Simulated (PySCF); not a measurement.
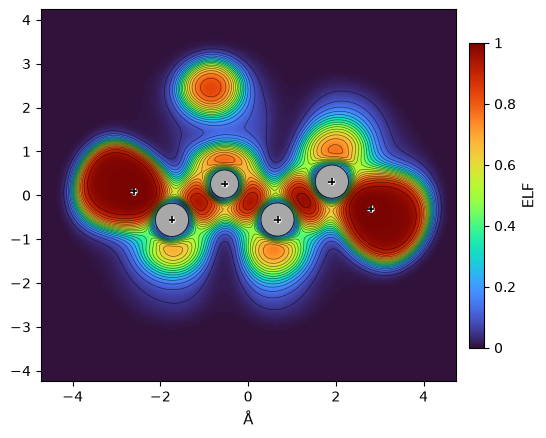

The ELF on a plane through atoms (crosses mark nuclei in the plane; grey discs cover the cores).

Computed with CAM-B3LYP/def2-SVPD, SCF density, gas phase (PySCF 2.14.0).

Candidates:
A. C$_{6}$H$_{7}$P (SMILES Pc1ccccc1)
B. C$_{3}$H$_{12}$N$_{2}$Si (SMILES CCN(C)N[SiH3])
C. C$_{11}$H$_{20}$O (SMILES O=C1CCCCCCCCCC1)

Which system is this?

Answer. Candidate B: C$_{3}$H$_{12}$N$_{2}$Si on the plane of atoms N3, C4 and H12, which holds C, N and H. C–N (1.45 Å): the ELF peaks at about 0.95 between the atoms (a covalent bond). C–C (1.52 Å): the ELF peaks at about 0.95 between the atoms; a shared electron pair.

Cost: 3 timed runs behind this (TDDFT CAM-B3LYP/def2-SVPD; inputs of 14 to 32 atoms) needed 38 s to 6.8 min of wall time each, on one thread of various AMD EPYC and Intel Xeon processors. The hosts were shared with other jobs.
